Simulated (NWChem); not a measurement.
# BH₃O: single-point calculation (part 1 of 2)

System: BH₃O.
Method: B3LYP/jun-cc-pV(D+d)Z, RKS, dispersion D3(0) (NWChem 7.3.0).

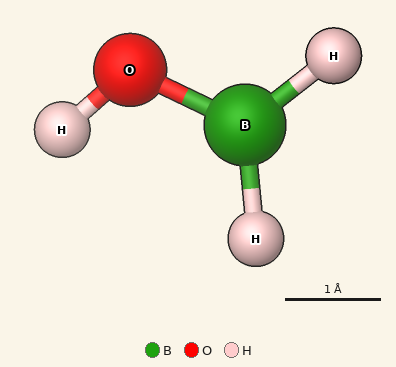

The structure (ball-and-stick view, seen on its broad side). Bond lengths as drawn: B–H 1.20 Å, B–O 1.35 Å and H–O 0.96 Å.

Input:
```
start m1
memory stack 880 mb heap 220 mb global 1100 mb
geometry units angstroms noautosym nocenter noautoz
   B        1.790670      -2.977670      -2.458200
   O        2.454370      -2.057390      -1.730910
   H        2.126890      -3.108910      -3.598660
   H        0.905960      -3.625480      -1.966490
   H        2.146460      -1.991340      -0.823300
   bqB     -0.630710     0.883440    -0.686940
   bqC      0.310490     0.280640     0.364460
   bqC      0.447990    -1.047160     0.472460
   bqH     -1.237910     0.143040    -1.407840
   bqH     -0.774310     2.065440    -0.806440
   bqH      0.885890     0.906640     1.044260
   bqH     -0.104210    -1.715360    -0.182440
   bqH      1.102790    -1.516660     1.202460
end
basis spherical bse
   B library "jun-cc-pV(D+d)Z"
   O library "jun-cc-pV(D+d)Z"
   H library "jun-cc-pV(D+d)Z"
   bqB library B "jun-cc-pV(D+d)Z"
   bqC library C "jun-cc-pV(D+d)Z"
   bqH library H "jun-cc-pV(D+d)Z"
end
dft
   xc b3lyp
   disp vdw 3
   grid fine
   convergence energy 1e-08
   maxiter 100
   mulliken
   print low
end
task dft energy
```

Command:
```bash
nwchem m1.nw > m1.out
```

Log:
```
Northwest Computational Chemistry Package (NWChem) 7.3.0
             --------------------------------------------------------

           Job information
           ---------------

    nwchem branch   = 7.3.0
    use scalapack   = T
    input           = m1.nw
    prefix          = m1.
    data base       = ./m1.db
    status          = startup
    nproc           =        1

           Memory information
           ------------------

    heap     =     28835838 doubles =      220.0 Mbytes
    stack    =    115343355 doubles =      880.0 Mbytes
    global   =    144179200 doubles =     1100.0 Mbytes (distinct from heap & stack)
    total    =    288358393 doubles =     2200.0 Mbytes
    verify   = yes
    hardfail = no

           Directory information
           ---------------------

  0 permanent = .
  0 scratch   = .

                                NWChem Input Module
                                -------------------

 Scaling coordinates for geometry "geometry" by  1.889725989
 (inverse scale =  0.529177249)

                             Geometry "geometry" -> ""
                             -------------------------

 Output coordinates in angstroms (scale by  1.889725989 to convert to a.u.)

  No.       Tag          Charge          X              Y              Z
 ---- ---------------- ---------- -------------- -------------- --------------
    1 B                    5.0000     1.79067000    -2.97767000    -2.45820000
    2 O                    8.0000     2.45437000    -2.05739000    -1.73091000
    3 H                    1.0000     2.12689000    -3.10891000    -3.59866000
    4 H                    1.0000     0.90596000    -3.62548000    -1.96649000
    5 H                    1.0000     2.14646000    -1.99134000    -0.82330000
    6 bqB                  0.0000    -0.63071000     0.88344000    -0.68694000
    7 bqC                  0.0000     0.31049000     0.28064000     0.36446000
    8 bqC                  0.0000     0.44799000    -1.04716000     0.47246000
    9 bqH                  0.0000    -1.23791000     0.14304000    -1.40784000
   10 bqH                  0.0000    -0.77431000     2.06544000    -0.80644000
   11 bqH                  0.0000     0.88589000     0.90664000     1.04426000
   12 bqH                  0.0000    -0.10421000    -1.71536000    -0.18244000
   13 bqH                  0.0000     1.10279000    -1.51666000     1.20246000

      Atomic Mass
      -----------

      B                 11.009310
      O                 15.994910
      H                  1.007825

 Effective nuclear repulsion energy (a.u.)      30.4047372418

            Nuclear Dipole moment (a.u.)
            ----------------------------
        X                 Y               Z
 ---------------- ---------------- ----------------
    63.8115490865   -75.7273674856   -61.4666070045

            XYZ format geometry
            -------------------
    13
 geometry
 B                     1.79067000    -2.97767000    -2.45820000
 O                     2.45437000    -2.05739000    -1.73091000
 H                     2.12689000    -3.10891000    -3.59866000
 H                     0.90596000    -3.62548000    -1.96649000
 H                     2.14646000    -1.99134000    -0.82330000
 bqB                  -0.63071000     0.88344000    -0.68694000
 bqC                   0.31049000     0.28064000     0.36446000
 bqC                   0.44799000    -1.04716000     0.47246000
 bqH                  -1.23791000     0.14304000    -1.40784000
 bqH                  -0.77431000     2.06544000    -0.80644000
 bqH                   0.88589000     0.90664000     1.04426000
 bqH                  -0.10421000    -1.71536000    -0.18244000
 bqH                   1.10279000    -1.51666000     1.20246000

 ==============================================================================
                                internuclear distances
 ------------------------------------------------------------------------------
       center one      |      center two      | atomic units |  angstroms
 ------------------------------------------------------------------------------
    2 O                |   1 B                |     2.54683  |     1.34773
    3 H                |   1 B                |     2.26051  |     1.19621
    4 H                |   1 B                |     2.27094  |     1.20173
    5 H                |   2 O                |     1.81544  |     0.96069
    7 bqC              |   6 bqB              |     2.89977  |     1.53449
    8 bqC              |   5 H                |     4.41374  |     2.33565
    8 bqC              |   6 bqB              |     4.71865  |     2.49700
    8 bqC              |   7 bqC              |     2.53084  |     1.33926
    9 bqH              |   6 bqB              |     2.26498  |     1.19857
    9 bqH              |   7 bqC              |     4.45492  |     2.35744
    9 bqH              |   8 bqC              |     5.27581  |     2.79184
   10 bqH              |   6 bqB              |     2.26138  |     1.19667
   10 bqH              |   7 bqC              |     4.52482  |     2.39443
   10 bqH              |   8 bqC              |     6.76561  |     3.58021
   10 bqH              |   9 bqH              |     3.90594  |     2.06694
   11 bqH              |   6 bqB              |     4.34952  |     2.30167
   11 bqH              |   7 bqC              |     2.05719  |     1.08862
   11 bqH              |   8 bqC              |     3.93501  |     2.08232
   11 bqH              |   9 bqH              |     6.29775  |     3.33263
   11 bqH              |  10 bqH              |     5.18356  |     2.74302
   12 bqH              |   5 H                |     4.45285  |     2.35635
   12 bqH              |   6 bqB              |     5.10068  |     2.69916
   12 bqH              |   7 bqC              |     3.98866  |     2.11071
   12 bqH              |   8 bqC              |     2.05304  |     1.08642
   12 bqH              |   9 bqH              |     4.72074  |     2.49811
   12 bqH              |  10 bqH              |     7.35122  |     3.89010
   12 bqH              |  11 bqH              |     5.78144  |     3.05941
   13 bqH              |   5 H                |     4.39875  |     2.32772
   13 bqH              |   6 bqB              |     6.63704  |     3.51217
   13 bqH              |   7 bqC              |     4.03547  |     2.13548
   13 bqH              |   8 bqC              |     2.05459  |     1.08724
   13 bqH              |   9 bqH              |     7.33037  |     3.87907
   13 bqH              |  11 bqH              |     4.60739  |     2.43813
   13 bqH              |  12 bqH              |     3.49179  |     1.84778
 ------------------------------------------------------------------------------
                         number of included internuclear distances:         34
 ==============================================================================

 ==============================================================================
                                 internuclear angles
 ------------------------------------------------------------------------------
        center 1       |       center 2       |       center 3       |  degrees
 ------------------------------------------------------------------------------
    2 O                |   1 B                |   3 H                |   116.81
    2 O                |   1 B                |   4 H                |   120.65
    3 H                |   1 B                |   4 H                |   122.54
    1 B                |   2 O                |   5 H                |   113.51
    2 O                |   5 H                |   8 bqC              |   141.72
    2 O                |   5 H                |  12 bqH              |   124.83
    2 O                |   5 H                |  13 bqH              |   168.50
    5 H                |   8 bqC              |  12 bqH              |    77.68
    5 H                |  13 bqH              |   8 bqC              |    76.92
    5 H                |  13 bqH              |  12 bqH              |    67.58
    6 bqB              |   7 bqC              |   8 bqC              |   120.51
    7 bqC              |   6 bqB              |   9 bqH              |   118.70
    7 bqC              |   6 bqB              |  10 bqH              |   122.01
    6 bqB              |   7 bqC              |  11 bqH              |   121.75
    6 bqB              |   7 bqC              |  12 bqH              |    94.21
    6 bqB              |   7 bqC              |  13 bqH              |   145.80
    8 bqC              |   6 bqB              |   9 bqH              |    91.18
    8 bqC              |   6 bqB              |  10 bqH              |   149.53
    6 bqB              |  11 bqH              |   8 bqC              |    69.23
    6 bqB              |   8 bqC              |  12 bqH              |    88.63
    6 bqB              |   8 bqC              |  13 bqH              |   154.93
    9 bqH              |   6 bqB              |  10 bqH              |   119.29
    9 bqH              |   6 bqB              |  11 bqH              |   142.41
    6 bqB              |   9 bqH              |  12 bqH              |    86.25
    9 bqH              |   6 bqB              |  13 bqH              |    98.71
   10 bqH              |   6 bqB              |  11 bqH              |    98.29
   10 bqH              |   6 bqB              |  12 bqH              |   173.26
   10 bqH              |   6 bqB              |  13 bqH              |   141.99
   11 bqH              |   6 bqB              |  12 bqH              |    74.97
    6 bqB              |  11 bqH              |  13 bqH              |    95.59
    6 bqB              |  12 bqH              |  13 bqH              |    99.44
    6 bqB              |   7 bqC              |   8 bqC              |   120.51
    7 bqC              |   6 bqB              |   9 bqH              |   118.70
    7 bqC              |   6 bqB              |  10 bqH              |   122.01
    6 bqB              |   7 bqC              |  11 bqH              |   121.75
    6 bqB              |   7 bqC              |  12 bqH              |    94.21
    6 bqB              |   7 bqC              |  13 bqH              |   145.80
    8 bqC              |   7 bqC              |   9 bqH              |    94.02
    8 bqC              |   7 bqC              |  10 bqH              |   145.58
    8 bqC              |   7 bqC              |  11 bqH              |   117.74
    7 bqC              |   8 bqC              |  12 bqH              |   120.60
    7 bqC              |   8 bqC              |  13 bqH              |   122.96
    7 bqC              |   9 bqH              |  10 bqH              |    65.14
    9 bqH              |   7 bqC              |  11 bqH              |   148.23
    9 bqH              |   7 bqC              |  12 bqH              |    67.73
    9 bqH              |   7 bqC              |  13 bqH              |   119.31
   10 bqH              |   7 bqC              |  11 bqH              |    96.67
   10 bqH              |   7 bqC              |  12 bqH              |   119.29
   10 bqH              |   7 bqC              |  13 bqH              |   170.87
   11 bqH              |   7 bqC              |  12 bqH              |   144.04
   11 bqH              |   7 bqC              |  13 bqH              |    92.45
    7 bqC              |  12 bqH              |  13 bqH              |    64.90
    5 H                |   8 bqC              |   6 bqB              |   111.66
    5 H                |   8 bqC              |   7 bqC              |   115.51
    5 H                |   8 bqC              |   9 bqH              |   103.76
    5 H                |   8 bqC              |  10 bqH              |   113.67
    5 H                |   8 bqC              |  11 bqH              |   112.25
    5 H                |   8 bqC              |  12 bqH              |    77.68
    8 bqC              |  13 bqH              |   5 H                |    76.92
    8 bqC              |   7 bqC              |   6 bqB              |   120.51
    8 bqC              |   6 bqB              |   9 bqH              |    91.18
    8 bqC              |   6 bqB              |  10 bqH              |   149.53
    8 bqC              |  11 bqH              |   6 bqB              |    69.23
    6 bqB              |   8 bqC              |  12 bqH              |    88.63
    6 bqB              |   8 bqC              |  13 bqH              |   154.93
    8 bqC              |   7 bqC              |   9 bqH              |    94.02
    8 bqC              |   7 bqC              |  10 bqH              |   145.58
    8 bqC              |   7 bqC              |  11 bqH              |   117.74
    7 bqC              |   8 bqC              |  12 bqH              |   120.60
    7 bqC              |   8 bqC              |  13 bqH              |   122.96
    8 bqC              |   9 bqH              |  10 bqH              |    93.73
    9 bqH              |   8 bqC              |  11 bqH              |    84.95
    8 bqC              |  12 bqH              |   9 bqH              |    93.95
    9 bqH              |   8 bqC              |  13 bqH              |   179.65
    8 bqC              |  11 bqH              |  10 bqH              |    94.81
   10 bqH              |   8 bqC              |  12 bqH              |    98.39
   10 bqH              |   8 bqC              |  13 bqH              |   145.17
   11 bqH              |   8 bqC              |  12 bqH              |   148.16
   11 bqH              |   8 bqC              |  13 bqH              |    95.40
   12 bqH              |   8 bqC              |  13 bqH              |   116.44
```

Run time: the NWChem run behind this (5 atoms in its input) took 29 s on one thread of Intel Xeon 6975P-C (Granite Rapids). The host was shared, so the time is rough.
